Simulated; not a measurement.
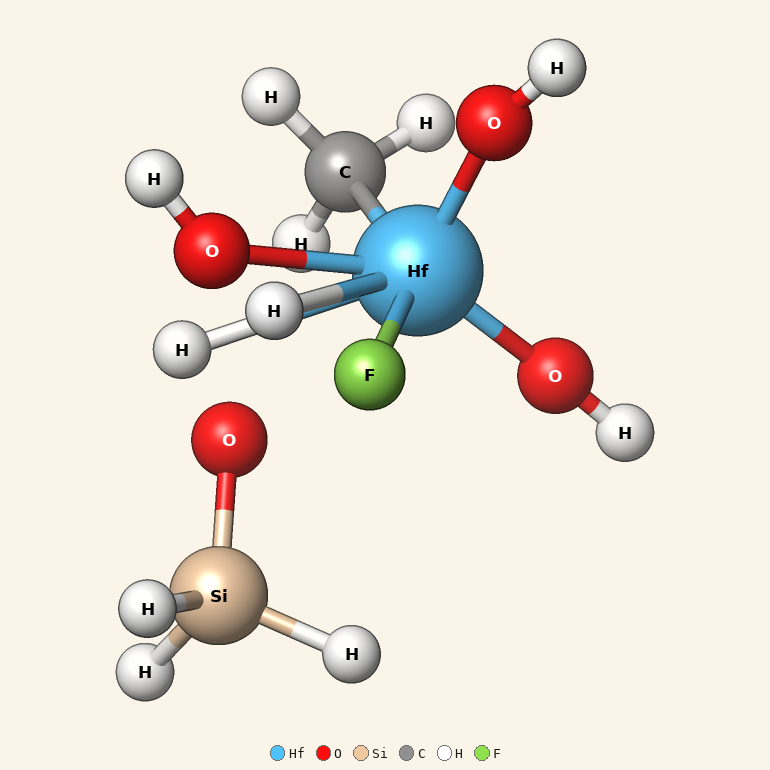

Charge 0, singlet. Geometry: start. Level of theory: RKS PBE0-D4/def2-SVP, core potentials on Hf.

What is the dipole moment?

Answer. 2.81 D.

The PBE0-D4/def2-SVP run behind this (19 atoms in its input) took 14 min on 5 threads of AMD EPYC 7R13. The host was shared, so the time is rough. The program was a development build.
